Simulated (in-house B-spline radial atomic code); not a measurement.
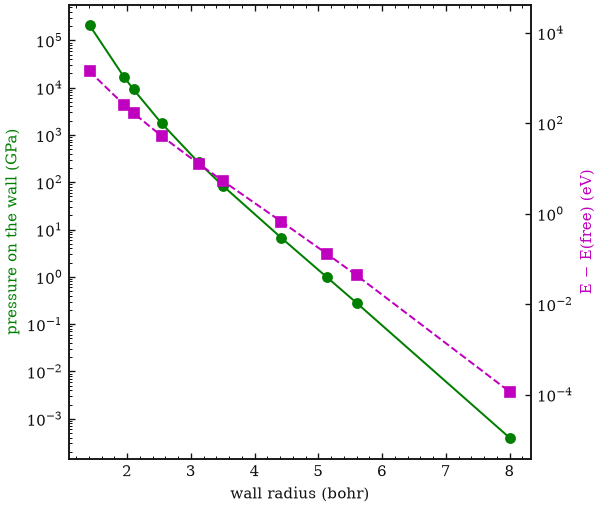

System: the Ir²⁺ ion, configuration [Xe] 4f14 5d7. It is put inside a hard spherical wall of varying radius. Method: non-relativistic Hartree-Fock, average of configuration, point nucleus, hard spherical wall, basis-set limit; computed with an in-house B-spline radial code. The runs are spin-unpolarised. The plot shows the pressure on the wall (left axis) and the energy above the free species (right axis).

### Read the pressure and the energy cost of confinement.

The pressure grows from 0.00039 GPa at 8.01 bohr through 82 GPa at 3.51 bohr to 210000 GPa at 1.41 bohr, and the energy above the free species from 0.000113 eV through 5.20 eV to 1403 eV. The pressure is −dE/dV with V = 4πR³/3.

Run times: 11 timed runs behind this took 0.07 to 0.12 s of wall time each (median 0.08 s), on one thread (processor not recorded).
